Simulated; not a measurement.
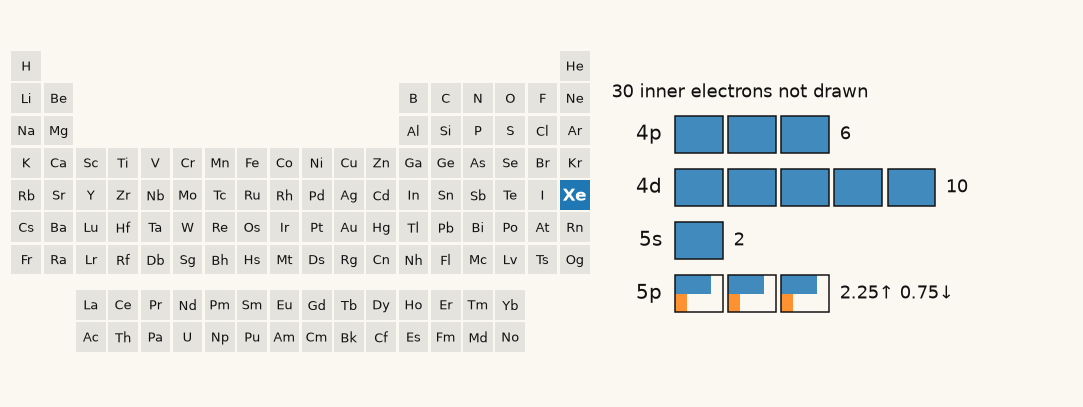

*Left, the place of xenon in the periodic table; right, the outer shells as the input fills them: a box for each of the 2l + 1 orbitals, shaded by the share of the shell that is filled, up spin in the upper half and down spin in the lower, with the electron count at the right.*

Atomic calculation, with input and output: Xe³⁺

- system: Xe³⁺ (Z = 54, 51 electrons) in the configuration [Kr] 4d10 5s2 5p3 (5p: 2.25 up, 0.75 down).
- method: scalar-relativistic Kohn-Sham, r2SCAN, spin-polarised, spherical densities, finite nucleus (the in-house radial solver)

**Input**
```
Z 54
configuration [Kr] 4d10 5s2 5p2.25 5p0.75
relativity scalar-relativistic
functional r2scan,r2scan
spin polarised
nucleus finite rms 4.7859 fm
c 137.035999084
```

Energies in input and log are in hartree, lengths in bohr (the nuclear radius in fm).

Hardware: 1 CPU thread, shared host.

**The program's output**
```
1s      1   1.0000       -1266.58695849
2s      1   1.0000        -198.82142163
2p      1   3.0000        -178.41582001
3s      1   1.0000         -41.91341666
3p      1   3.0000         -35.28077545
3d      1   5.0000         -25.45930420
4s      1   1.0000          -8.67131033
4p      1   3.0000          -6.55812281
4d      1   5.0000          -3.46520806
5s      1   1.0000          -1.89911459
5p      1   2.2500          -1.39622992
1s      2   1.0000       -1266.58275184
2s      2   1.0000        -198.82081111
2p      2   3.0000        -178.41311207
3s      2   1.0000         -41.91132944
3p      2   3.0000         -35.27787804
3d      2   5.0000         -25.45622736
4s      2   1.0000          -8.66447946
4p      2   3.0000          -6.55199712
4d      2   5.0000          -3.45625351
5s      2   1.0000          -1.82888261
5p      2   0.7500          -1.32550091
Etot -7445.594129619915
Ekin 7829.917027917594
Encl -17957.424457455145
Eh 2868.01346179979
Exc -186.10016188215485
err 4.631347676953353e-06
it 11
```

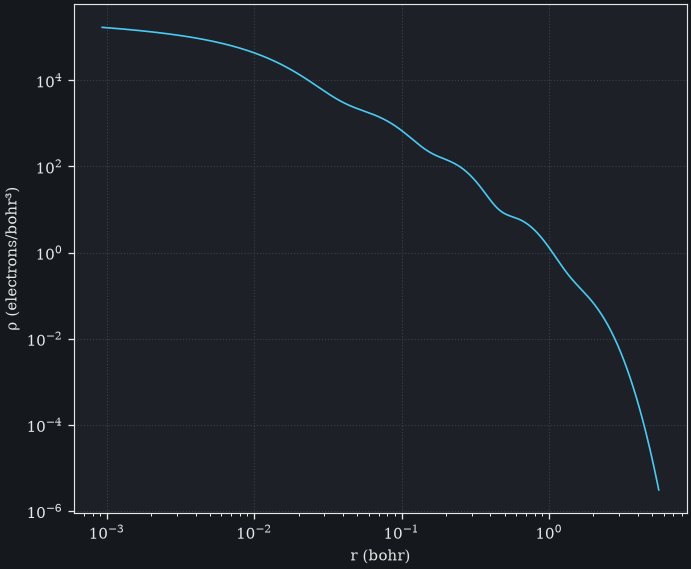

*The electron density ρ(r) on a logarithmic scale.*

The density falls from 170000 electrons/bohr³ at the inner end (r = 0.00093 bohr) to 0.001 at r = 3.63 bohr, a common measure of the size of an atom or ion. The steps in the slope mark the shells; the radial density has its minima at 0.036, 0.16 and 0.49 bohr.

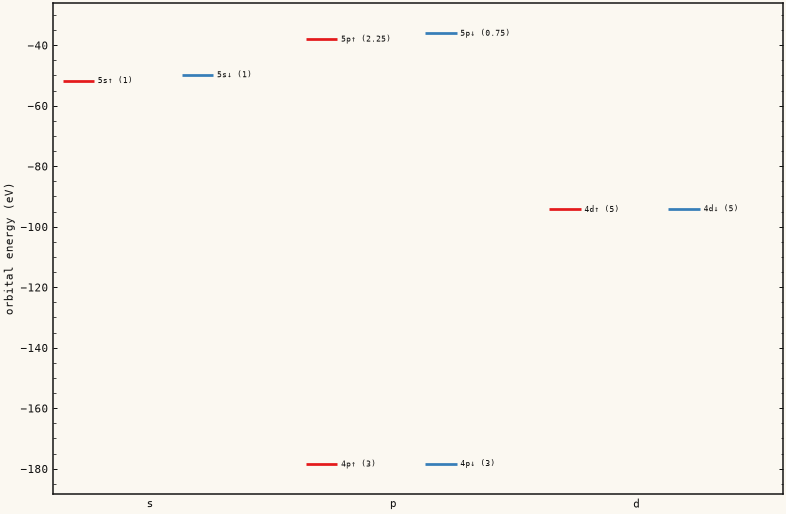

*The outer levels are drawn (occupations in brackets, up spins at the left of each column and down spins at the right).*

The highest occupied level is 5p down at −36.1 eV. The highest 6 occupied levels, from the top down, are 5p down (−36.1 eV), 5p up (−38.0 eV), 5s down (−49.8 eV), 5s up (−51.7 eV), 4d down (−94.0 eV), 4d up (−94.3 eV). The largest exchange splitting (down less up) among the shells drawn in both spins is that of 5p, 1.92 eV.

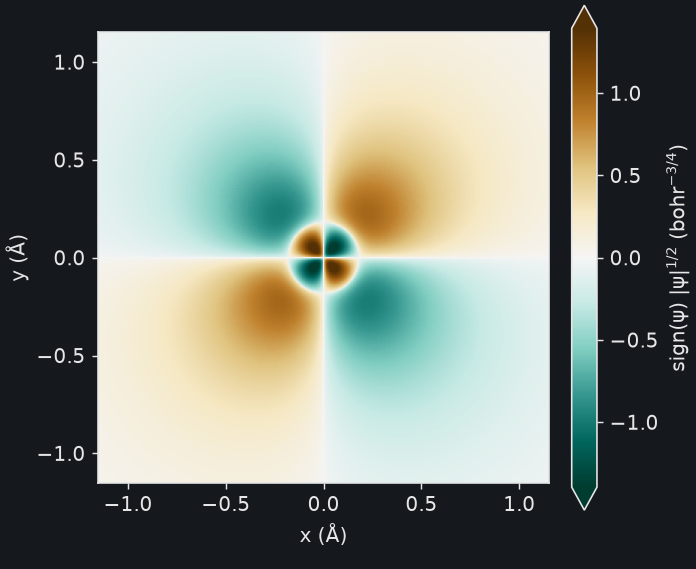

*One occupied orbital of up spin is shown. In the xy plane through the nucleus, the colour gives the signed square root of ψ. (1 bohr = 0.529 Å.) The radial function comes from the spherical calculation and is multiplied by a real spherical harmonic; the overall sign is chosen so that the largest lobe of P(r) is positive; at the scalar-relativistic level it is the large component.*

It is 4d(xy) of up spin. It has the nodal planes xz and yz and 1 radial node, at r = 0.343 bohr. The outermost maximum of P² lies at 0.747 bohr, ⟨r⟩ = 0.874 bohr, 90 % of the charge lies within 1.32 bohr, and the eigenvalue is −94.3 eV, with 5 electrons in the shell for this spin.

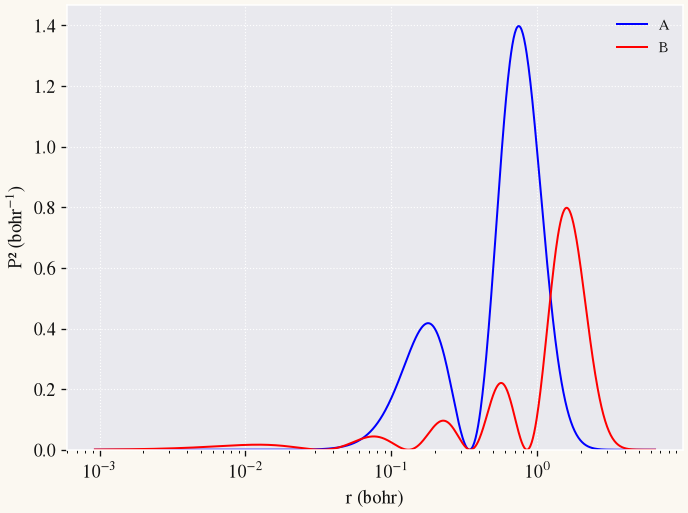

*The radial probability densities P² of 5s up and 4d up.*

A is 4d up; B is 5s up. 4d up: outer maximum at 0.747 bohr, ⟨r⟩ = 0.874 bohr, 1 node, eigenvalue −94.3 eV; 5s up: outer maximum at 1.59 bohr, ⟨r⟩ = 1.76 bohr, 4 nodes, eigenvalue −51.7 eV.

**Results in brief**

```
                       quantity                value
                        outcome            converged
                   total energy   −7445.5941 hartree
                 kinetic energy    7829.9170 hartree
        electron–nucleus energy  −17957.4245 hartree
                 Hartree energy    2868.0135 hartree
    exchange–correlation energy  −186.100162 hartree
radius at density 0.001 e/bohr³            3.63 bohr
                 SCF iterations                   11
```

Timing: the run behind this took 0.25 s of wall time on one thread (processor not recorded).
